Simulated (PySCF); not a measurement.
## Electronic structure of C$_{5}$H$_{11}$NSi$_{2}$ (SMILES C=C[SiH2]N([SiH3])C1=CC1) in real space

The calculation's input:

```
{"job": {"kind": "nmr", "xc": "PBE0", "basis": "pcSseg-1"}, "charge": 0, "multiplicity": 1}
C      2.005723    -0.981692     1.088955
C      2.306275    -0.501725    -0.108384
Si     1.164403     0.590558    -1.134974
N     -0.380507     0.762526    -0.317277
Si    -0.845788     2.008399     0.818875
C     -1.251135    -0.266499    -0.458052
C     -2.359337    -0.886837    -0.169349
C     -1.466207    -1.550243    -1.188283
H      2.676858    -1.610978     1.654434
H      1.058602    -0.763658     1.557831
H      3.268892    -0.752384    -0.538873
H      0.897748    -0.016263    -2.440018
H      1.695852     1.948291    -1.259780
H      0.205240     3.016076     0.740235
H     -2.150366     2.521799     0.400157
H     -0.933465     1.429335     2.162924
H     -3.275919    -0.972171     0.356268
H     -0.887885    -2.430464    -0.915799
H     -1.738789    -1.534821    -2.241187
```

Command:

```sh
OMP_NUM_THREADS=1 python probes_run.py task.json out
```

Geometry: GFN2-xTB.

The calculation used PBE0/pcSseg-1, SCF density, gas phase, non-relativistic (PySCF 2.14.0).

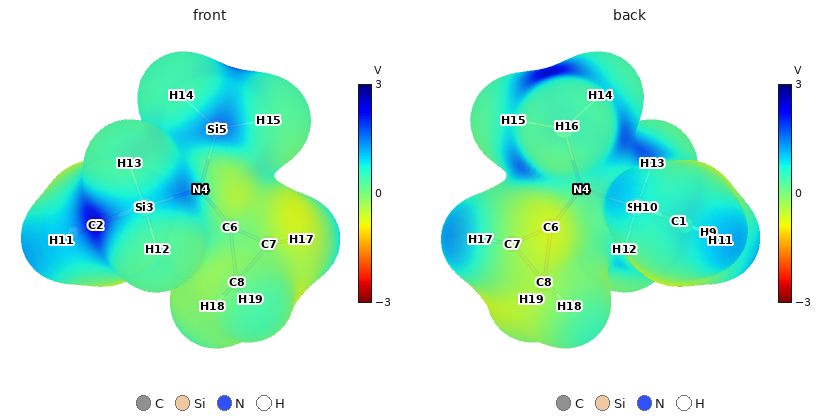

Figure 1. The molecular electrostatic potential painted on the density surface at 0.004 e/bohr³, seen from the front and from behind; the colour scale runs from red (negative) to blue (positive).

**Which sites attract a positive test charge, and which a negative one?**

A positive charge is drawn to the negative regions and a negative charge to the positive ones. The most negative region (about −0.8 V, or −18 kcal/mol for a unit charge) lies over the π face of C6 and C7, the most positive (about +2.4 V, or +55 kcal/mol for a unit charge) over Si3 and Si5.

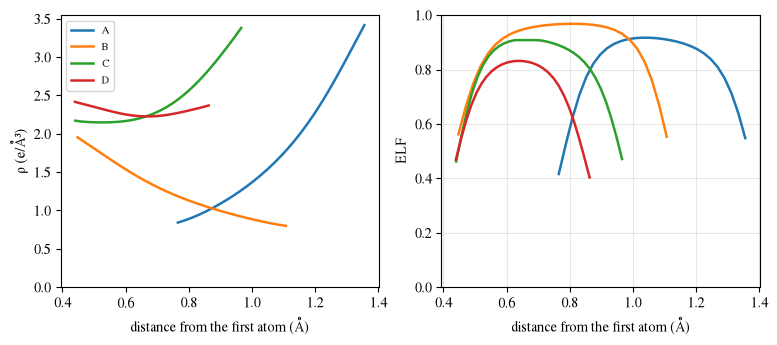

Figure 2. Electron density and ELF along straight lines between neighbouring atoms. The curves leave out the atomic cores.

**Which curve belongs to which contact (C–C, C–N, C–Si and Si–N)? The first atom named is at distance zero.**

Curve A: Si–N (1.75 Å): ρ at the midpoint is about 1 e/Å³; the ELF peaks at about 0.90 between the atoms (a polar covalent bond). Curve B: C–Si (1.88 Å): ρ at the midpoint is about 0.95 e/Å³; the ELF peaks at about 0.95 between the atoms (a shared electron pair). Curve C: C–N (1.36 Å): ρ is about 2.2 e/Å³ halfway; the ELF peaks at about 0.90 between the atoms: localised, covalent bonding. Curve D: C–C (1.30 Å): ρ at the midpoint is about 2.2 e/Å³; the ELF peaks at about 0.85 between the atoms (a short, multiple covalent bond).

Time and hardware: the PBE0/pcSseg-1 NMR shielding run behind this (19 atoms in its input) took 65 s (wall time) on one thread of Arm Neoverse V1, with a peak memory of 0.9 GiB. The host was shared with other jobs.
